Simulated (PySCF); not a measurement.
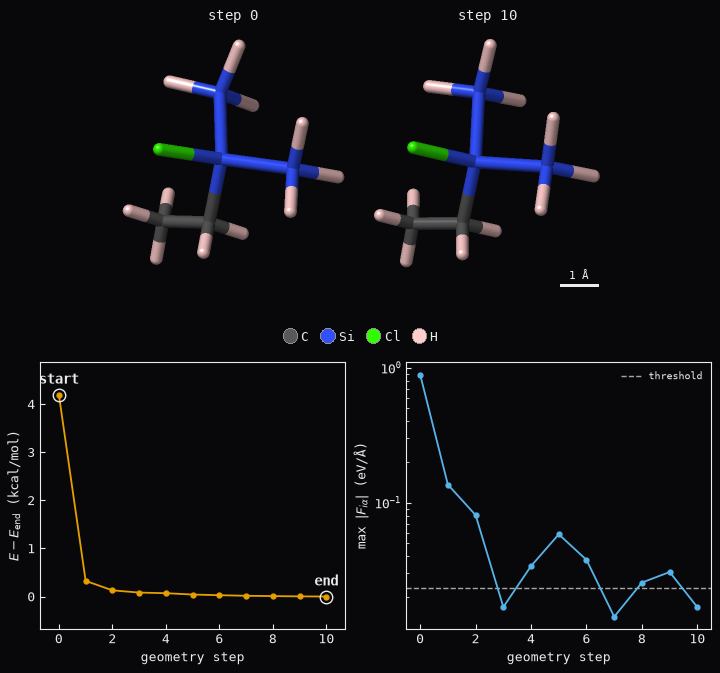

First and last geometry of a relaxation of C2H11ClSi3, with the history of the run. Style: stick. Shown from a free direction.

The start comes from GFN2-xTB.

These are results of PBE0-D3(BJ)/def2-SVP geometry optimisation, gas phase in PySCF, not measurements. 

> What do the curves and the structures tell?

It converged. The atom that moves furthest after the best rigid fit is an H atom (0.40 Å). Largest moves by element: H 0.40 Å, Si 0.14 Å, C 0.13 Å, Cl 0.06 Å. Near-neighbour distances that change, for instance: C–Si 1.925 → 1.885 Å, H–Si 1.466 → 1.497 Å, Cl–Si 2.077 → 2.100 Å, C–H 1.089 → 1.102 Å. Bond angles that change, for instance: Si–Si–Si 119.4° → 112.2°, Si–Si–H 115.2° → 109.7°, C–Si–Si 108.2° → 112.4°. The energy falls by 4.19 kcal/mol in 10 geometry steps. The largest force component goes from 0.89 to 0.017 eV/Å. The forces were under the threshold at step 3 (counted from 0), but the run went on from there. The run took of the order of 100 core-seconds on a shared host.
